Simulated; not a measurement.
## Au3Br: single-point calculation

System: Au3Br (P6/mmm, 4 atoms in the cell).
Method: DFT PBE, scalar-relativistic, plane waves, PAW, spin-polarised.

The structure was made by swapping elements on the sites of another compound; it need not be a known phase. It belongs to a series of runs on one base structure; here: Li3N type (P6/mmm, No. 191). Figures and captions count atoms from 1; the log counts them from 0 in places.

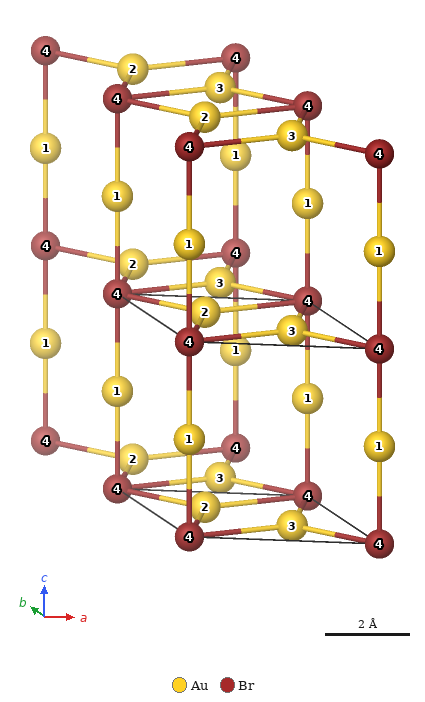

The structure as given in the input (ball-and-stick view of the cell of the calculation, repeated 1 × 2 × 2, seen slightly off an axis; atoms are numbered from 1 in the order of the input).

**Input**
```yaml
crystal:
  lattice:
    - [4.5981878721, 0.0, 0.0]
    - [-2.2990939361, 3.9821475087, 0.0]
    - [0.0, 0.0, 4.8529101402]
  atoms:
    - { symbol: Au, position: [0.0, 0.0, 0.5], spin: 1.0 }
    - { symbol: Au, position: [0.3333333333, 0.6666666667, 0.0], spin: 1.0 }
    - { symbol: Au, position: [0.6666666667, 0.3333333333, 0.0], spin: 1.0 }
    - { symbol: Br, position: [0.0, 0.0, 0.0] }
basis:
  ecutwfc: 420
kpoints:
  mp_grid: { grid: [6, 6, 4] }
hamiltonian:
  xc: pbe
scf:
  occupations: { method: gaussian, width: 0.1 }
  lower_state_search: "off"
output:
  forces: true
  stress: true
  eigenvalues: true
  populations: true
magnetization:
  spin_polarized: true
```

Launch command:
```bash
dft run input.yaml --threads 1 --pin off --max-ram 2560MiB --backend cpu --events-out ev --progress --plain --runs-dir out
```

**Log**
```
Engine: dft, x86_64-unknown-linux-gnu
Pseudopotentials: kind: paw
Pseudopotential: Au, paw, valence charge 19, recommended cutoff 420 eV (normal), Au.paw
Pseudopotential: Br, paw, valence charge 7, recommended cutoff 420 eV (normal), Br.paw
Functional definition: PBE
  parameter kappa = 0.804
  parameter beta = 0.06672455060314922
  exchange = pbe_x(kappa = kappa, mu = beta*pi^2/3)
  correlation = pbe_c(beta = beta)
Crystal: 4 atoms, lattice volume = 88.860 Å³
Basis set: ecut = 420 eV, 1739 PW (Γ), exchange–correlation on 64×64×72 points (8 copies of the dense FFT grid, shifted against one another)
Bands: 41, of which v1, the nominal top of the filled ones, is band 32 counted from 1 (31 counted from 0)
Symmetry: 24 space group operations
Space group: P6/mmm (ITA 191), of the structure as read, at distance tolerance 4.5e-5 Å
Magnetic group: BNS 191.233 (UNI 1463), of the structure as read, at distance tolerance 4.5e-5 Å
k-points: 21 of 144
Non-local potential: Au, projectors of the file, l = 0: 3, l = 1: 2, l = 2: 2, l = 3: 1
Non-local potential: Br, projectors of the file, l = 0: 2, l = 1: 2, l = 2: 2
PAW form: soft (Blöchl's): semilocal exchange-correlation on the pseudo side does not see the compensation charge
PAW one-centre angular grid: Au, 590 points (default); XC on 64 Gauss nodes
PAW one-centre angular grid: Br, 110 points (default); XC on 64 Gauss nodes
Initial density: superposition of atomic densities (chi_scale 0.1, normalization cell)
Starting moments: Σ|m| = 3 μB on 3 of 4 sites
Initial wavefunctions: pseudopotential atomic-orbital guess
Functional: x = pbe(κ = 0.804, μ = 0.2195149727645171), c = pbe(β = 0.06672455060314922)
iter 1 solved again at ethr=3.04e-3 eV; its pass at ethr=3.10e-3 eV (dr2=1.95e0 eV) is discarded
SCF iter   1: F=—  HF=-42227.171227 eV  |F-HF|=—  |Δ(HF+E_count)|=         —  Δρ=6.07e-2 (↑6.07e-2 ↓3.12e-2)  dr2=1.96e0  dr2_m=1.49e0  M=0.258 μB ∫|m|=0.272 μB  β_m=0.30  ethr=3.04e-3  ⟨swp⟩=1.0  Hψ=9341  notcnv=0
preconditioner: auto → Kerker (q_TF=auto, 2.583 Å⁻¹)  [metal: Δε(μ)=0.038 eV  Ē_g=10.427 eV  σ=0.100 eV  W_gap=0.21  n_scr=20 (ndim 8)  ℏωp=24.9 eV  f_vac=0.119  D(μ)=1.98/eV (n_scr^D=8)]
spin=Collinear: Kerker preconditioning applied to the charge; magnetization (m = ρ↑ − ρ↓) channel mixes plain (no charge-response kernel on spin).
SCF iter   2: F=—  HF=-42227.034768 eV  |F-HF|=—  |Δ(HF+E_count)|=   1.36e-1  Δρ=4.14e-2 (↑4.14e-2 ↓2.45e-2)  dr2=8.22e-1  dr2_m=7.79e-1  M=0.224 μB ∫|m|=0.229 μB  β_m=0.30  ethr=3.04e-3  ⟨swp⟩=1.6  Hψ=1896  notcnv=0
preconditioner: auto → Resta (q_TF=auto, 2.583 Å⁻¹)  ε∞=6.6  [insulator: Δε(μ)=0.117 eV  Ē_g=10.553 eV  σ=0.100 eV  W_gap=0.51  n_scr=20 (ndim 8)  ℏωp=24.9 eV  f_vac=0.120  D(μ)=1.92/eV (n_scr^D=8)  ε∞_Penn≈6.6]
spin=Collinear: Resta preconditioning applied to the charge; magnetization (m = ρ↑ − ρ↓) channel mixes plain (no charge-response kernel on spin).
SCF iter   3: F=—  HF=-42226.908220 eV  |F-HF|=—  |Δ(HF+E_count)|=   1.27e-1  Δρ=2.42e-2 (↑2.12e-2 ↓2.42e-2)  dr2=6.09e-2  dr2_m=4.07e-1  M=0.188 μB ∫|m|=0.198 μB  β_m=0.30  ethr=1.28e-3  ⟨swp⟩=2.0  Hψ=2879  notcnv=0  defer=62
SCF iter   4: F=—  HF=-42226.948426 eV  |F-HF|=—  |Δ(HF+E_count)|=   4.02e-2  Δρ=1.64e-2 (↑1.64e-2 ↓1.61e-2)  dr2=6.21e-3  dr2_m=2.14e-1  M=0.147 μB ∫|m|=0.159 μB  β_m=0.30  ethr=9.51e-5  ⟨swp⟩=2.1  Hψ=3189  notcnv=0  defer=80
SCF iter   5: F=—  HF=-42226.974556 eV  |F-HF|=—  |Δ(HF+E_count)|=   2.61e-2  Δρ=1.18e-2 (↑1.18e-2 ↓1.18e-2)  dr2=2.61e-3  dr2_m=1.13e-1  M=0.117 μB ∫|m|=0.126 μB  β_m=0.30  ethr=9.70e-6  ⟨swp⟩=1.6  Hψ=1925  notcnv=0  defer=80
SCF iter   6: F=—  HF=-42226.988959 eV  |F-HF|=—  |Δ(HF+E_count)|=   1.44e-2  Δρ=8.63e-3 (↑8.63e-3 ↓8.54e-3)  dr2=2.21e-4  dr2_m=6.00e-2  M=0.093 μB ∫|m|=0.100 μB  β_m=0.30  ethr=4.08e-6  ⟨swp⟩=2.0  Hψ=2431  notcnv=0  defer=80
SCF iter   7: F=—  HF=-42226.996562 eV  |F-HF|=—  |Δ(HF+E_count)|=   7.60e-3  Δρ=6.29e-3 (↑6.29e-3 ↓6.24e-3)  dr2=1.05e-4  dr2_m=3.19e-2  M=0.074 μB ∫|m|=0.079 μB  β_m=0.30  ethr=3.45e-7  ⟨swp⟩=2.0  Hψ=2685  notcnv=0  defer=80
Mixer restart at iter 7: flushing history
spin-set hold released at iteration 7 (site moments contracting): the magnetisation degrees of freedom join the quasi-Newton model from the next iteration; the mixer history was flushed
SCF iter   8: F=—  HF=-42227.000585 eV  |F-HF|=—  |Δ(HF+E_count)|=   4.02e-3  Δρ=4.60e-3 (↑4.60e-3 ↓4.55e-3)  dr2=7.16e-5  dr2_m=1.70e-2  M=0.058 μB ∫|m|=0.062 μB  β_m=0.65  ethr=1.64e-7  ⟨swp⟩=2.0  Hψ=2342  notcnv=0  defer=80
SCF iter   9: F=—  HF=-42227.005426 eV  |F-HF|=—  |Δ(HF+E_count)|=   4.84e-3  Δρ=1.87e-4 (↑1.87e-4 ↓1.85e-4)  dr2=9.77e-6  dr2_m=2.72e-5  M=0.009 μB ∫|m|=0.010 μB  β_m=0.82  ethr=1.12e-7  ⟨swp⟩=3.0  Hψ=3588  notcnv=0  defer=80
SCF iter  10: F=—  HF=-42227.005433 eV  |F-HF|=—  |Δ(HF+E_count)|=   6.33e-6  Δρ=8.14e-5 (↑8.14e-5 ↓7.94e-5)  dr2=3.92e-6  dr2_m=4.90e-6  M=0.004 μB ∫|m|=0.005 μB  β_m=0.91  ethr=1.53e-8  ⟨swp⟩=2.0  Hψ=2780  notcnv=0  defer=80
SCF iter  11: F=—  HF=-42227.005445 eV  |F-HF|=—  |Δ(HF+E_count)|=   1.21e-5  Δρ=1.26e-5 (↑1.26e-5 ↓8.84e-6)  dr2=6.05e-7  dr2_m=2.17e-8  M=0.000 μB ∫|m|=0.000 μB  β_m=0.96  ethr=6.12e-9  ⟨swp⟩=2.0  Hψ=2758  notcnv=0  defer=80
SCF iter  12: F=—  HF=-42227.005445 eV  |F-HF|=—  |Δ(HF+E_count)|=   3.57e-7  Δρ=6.39e-6 (↑6.39e-6 ↓6.28e-6)  dr2=2.23e-7  dr2_m=3.00e-9  M=-0.000 μB ∫|m|=0.000 μB  β_m=0.94  ethr=9.45e-10  ⟨swp⟩=2.1  Hψ=2498  notcnv=0  defer=80
iter 13 did not close the SCF: its close was put off for a magnetic moment that had not settled (scf_convergence_deferred on its scf_iter line)
SCF iter  13: F=-42227.005445 eV  HF=-42227.005445 eV  |F-HF|=6.83e-9  |Δ(HF+E_count)|=   6.91e-8  Δρ=2.00e-6 (↑1.61e-6 ↓2.00e-6)  dr2=8.29e-9  dr2_m=1.95e-9  M=-0.000 μB ∫|m|=0.000 μB  β_m=0.97  ethr=1.56e-10  ⟨swp⟩=9.6  Hψ=7390  notcnv=0
iter 14 did not close the SCF: its close was put off for a magnetic moment that had not settled (scf_convergence_deferred on its scf_iter line)
SCF iter  14: F=-42227.005445 eV  HF=-42227.005445 eV  |F-HF|=1.46e-10  |Δ(HF+E_count)|=   1.06e-8  Δρ=6.14e-7 (↑3.64e-7 ↓6.14e-7)  dr2=4.31e-10  dr2_m=1.01e-10  M=-0.000 μB ∫|m|=0.000 μB  β_m=0.92  ethr=1.30e-11  ⟨swp⟩=2.0  Hψ=4653  notcnv=0
SCF iter  15: F=-42227.005445 eV  HF=-42227.005445 eV  |F-HF|=7.28e-12  |Δ(HF+E_count)|=  1.60e-10  Δρ=1.91e-7 (↑1.91e-7 ↓1.32e-7)  dr2=2.86e-11  dr2_m=1.60e-11  M=-0.000 μB ∫|m|=0.000 μB  ethr=1.00e-12  ⟨swp⟩=1.0  Hψ=4624  notcnv=0
WARN: the starting moments were not kept: the SCF closed with an absolute magnetisation of 1.0e-5 μB, where they sum to 3 μB in size (3 sites). That is at most 0.1 of that sum. Measured as dr2_m measures the in/out step, that magnetisation stands 4.8e-12 eV from none, at or under the dr2_threshold of 1.0e-7 eV: it is no larger than a step whose dr2_m would equal this threshold. The system may hold no moment; this SCF shows only that its start led to no more than that. To try another start: raise the starting moments (crystal.atoms[].spin, magnetization.per_species, magnetization.initial_magnetization, or on a non-collinear deck that types none of these the spinor_matrix: blocks that start its atoms; where the total moment is fixed, keep their sum and leave initial_magnetization as it is; typed ones take the place of any that the run laid by itself, positive ones on a crystal's lanthanoids without a Hubbard term where scf.initial_density.shell_occupations: [] is typed) or, if the notice of its spin-set hold's release reads "site moments contracting" or "site moments show no strong build", lengthen the hold (scf.mixing.spin_hold: { on: { confirm: 4 } }). Each may lead to a state that holds a moment. A second SCF, from the converged charge density, with the starting moments and any scf.initial_density.shell_occupations laid on it anew, would have followed, and was not run: the deck does not ask for one (magnetization.retry_lost_moments is false, the default). To let it run, set magnetization.retry_lost_moments: true and run the deck again, where that key's refused combinations let it; where memory then withholds it, that run's warning says so.
SCF 1 converged in 15 iterations: F = -42227.005445 eV  dr2 = 2.86e-11
  greatest PAW one-centre occupation: 1.000 electrons in one spin orbital (limit 2), on the Au atom at site 2 (counted from 0), in its partial waves of l = 0
```

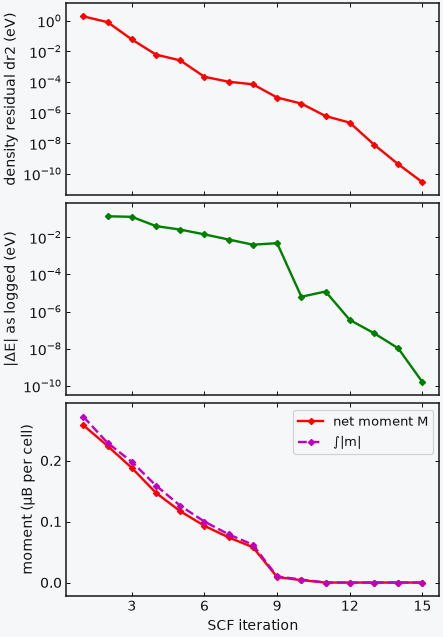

Convergence of the self-consistent field: density residual dr2, size of the energy change and magnetic moment against the SCF iteration. The residual falls at every step. The net moment goes from 0.3 to 0.0 μB per cell, and ∫|m| falls to zero.

```
SCF converged after 15 iterations
Magnetization: -0.0000 μB (32.0000 up, 32.0000 down)
Absolute magnetization: 0.0000 μB (∫|ρ↑−ρ↓|, with the PAW one-centre terms)
Spin contamination: 0.0000 ħ² per cell (⟨S²⟩ above its minimum at these occupations)
Per-site moments (μB) at R_I (Å): [(4.626062359168289e-8, 1.00091271641625), (-6.665580130020948e-7, 1.0950905648804152), (-6.665580129020232e-7, 1.0950905648804152), (-1.399137545462607e-6, 1.00091271641625)]
Free energy (F): -42227.005445 eV
Harris-Foulkes:  -42227.005445 eV  (|F-HF|=7.28e-12)
Internal energy: -42226.991377 eV  (E = F + TS)
E sigma→0 (E₀):  -42226.998411 eV
Entropy (-TS):   -0.014068 eV (-3.517 meV/atom)
Fermi energy:    13.819476 eV
--- Per-component energies (eV) ---
  E_band       = -1003.759033
  E_kinetic    = 1961.221894
  E_local      = -7906.122244  (includes V_loc(G=0)·N_el)
  E_nonlocal   = 295.141720
  E_hartree    = 3339.711843
  E_xc         = -949.996979
  E_vxc        = -931.404938  (∫ρ·V_xc dr)
  E_paw        = -31370.357126  (= ΣΔE_a)
  E_vpaw       = -1102.023875  (= ΣTr[D̂ρ^β])
  E_aug_tail   = 0.004157  (compensation charges beyond the density's cutoff)
  E_ewald      = -7596.594643
  E_smearing   = -0.014068  (= −TS)
  E_closure    = 0.000000  (closes the sum)
  Σ components = -42227.005445   (vs F -42227.005445, Δ=0.00e0)
--- Forces (eV/Å), atoms counted from 1 ---
  atom   1  Au     0.00000000     0.00000000     0.00000000
  atom   2  Au    -0.00000000     0.00000000     0.00000000
  atom   3  Au     0.00000000    -0.00000000     0.00000000
  atom   4  Br    -0.00000000    -0.00000000     0.00000000
  max |Σ_I F_I| component: 3.70e-17 eV/Å
--- Stress (GPa, compression-positive) ---
       23.907189      -0.000000       0.000000
       -0.000000      23.907189       0.000000
        0.000000       0.000000      14.154663
  P = ⅓ Tr σ = 20.6563 GPa (206.563 kbar)
--- Band table (eV; the first three rows and the last of 42) ---
  k-point 0 ↑: bands = ["-92.0840", "-92.0622", "-91.8584", "-43.7438", "-43.7438", "-43.6717", "-43.5389", "-43.5389", "-43.4046", "-43.3632", "-43.1847", "-43.1847", "-5.3544", "5.1809", "5.1809", "6.7103", "7.5761", "8.3418", "8.4922", "8.4922", "8.6885", "8.6885", "8.8312", "8.8312", "9.8200", "9.8200", "10.2650", "10.2654", "10.5109", "10.5109", "12.8894", "12.8894", "13.2929", "16.7637", "16.7637", "17.0917", "17.9597", "20.5288", "20.5288", "23.5116", "23.5116"]
  k-point 1 ↑: bands = ["-92.0840", "-92.0622", "-91.8584", "-43.7438", "-43.7438", "-43.6715", "-43.5389", "-43.5389", "-43.4047", "-43.3632", "-43.1847", "-43.1847", "-5.2240", "5.0604", "5.0604", "5.0884", "7.9501", "8.4887", "8.4887", "8.5768", "8.5768", "8.6487", "9.1757", "9.1757", "9.9794", "9.9794", "10.3213", "10.3499", "10.3499", "10.7563", "13.0584", "13.0584", "14.2590", "16.7098", "16.7098", "17.6615", "18.1631", "19.3910", "19.3910", "22.2507", "24.7969"]
  k-point 2 ↑: bands = ["-92.0840", "-92.0622", "-91.8584", "-43.7438", "-43.7438", "-43.6714", "-43.5388", "-43.5388", "-43.4048", "-43.3632", "-43.1847", "-43.1847", "-5.0840", "4.1221", "4.9518", "4.9518", "8.1177", "8.4599", "8.4599", "8.5114", "8.5114", "9.3091", "9.6870", "9.6870", "9.8969", "10.0123", "10.0123", "10.1189", "10.1189", "10.3787", "13.2616", "13.2616", "16.1940", "16.6542", "16.6542", "18.4809", "18.5434", "18.5434", "19.7965", "20.5310", "20.9818"]
  k-point 20 ↓: bands = ["-92.0731", "-92.0731", "-91.8584", "-43.7668", "-43.6710", "-43.6419", "-43.6419", "-43.5163", "-43.3841", "-43.3841", "-43.1847", "-43.1847", "-4.8378", "4.0367", "4.9979", "4.9979", "7.5140", "7.7598", "7.7598", "8.4367", "9.0215", "9.0215", "9.4924", "9.4924", "9.8762", "9.8762", "10.5756", "10.6718", "10.6718", "11.1375", "11.2076", "14.9142", "14.9142", "16.3575", "16.3575", "17.1549", "17.9031", "20.2909", "22.6675", "22.6675", "22.8235"]
--- Löwdin populations: 4 sites ---
  site symbol       q [e]    m [muB]
     0     Au     18.9102    -0.0000
     1     Au     18.8556    -0.0000
     2     Au     18.8556    -0.0000
     3     Br      6.9507    -0.0000
  spilling = 0.006686 (of n_electrons = 64.000000)
```

**Key numbers**

```csv
quantity,value
outcome,converged
space group (tolerance 0.01 Å),P6/mmm (191)
electrons treated,64
free energy,−42227.0054 eV
Fermi energy,13.819 eV
gap on the k-point mesh,none (metallic)
net moment of the cell,0.00 μB
integrated absolute moment,0.00 μB
pressure,20.66 GPa
largest force (length of the vector),under 0.001 eV/Å
hardware,"1 thread of Intel Xeon (Granite Rapids), 192 GiB of memory available, shared host"
wall time,6.5 s
peak memory,0.45 GiB
```

The program warns: some starting moments were not kept. Spin–orbit coupling is left out, which matters for Au. The cell is under a pressure of 21 GPa at this level, so it is not at its equilibrium volume.
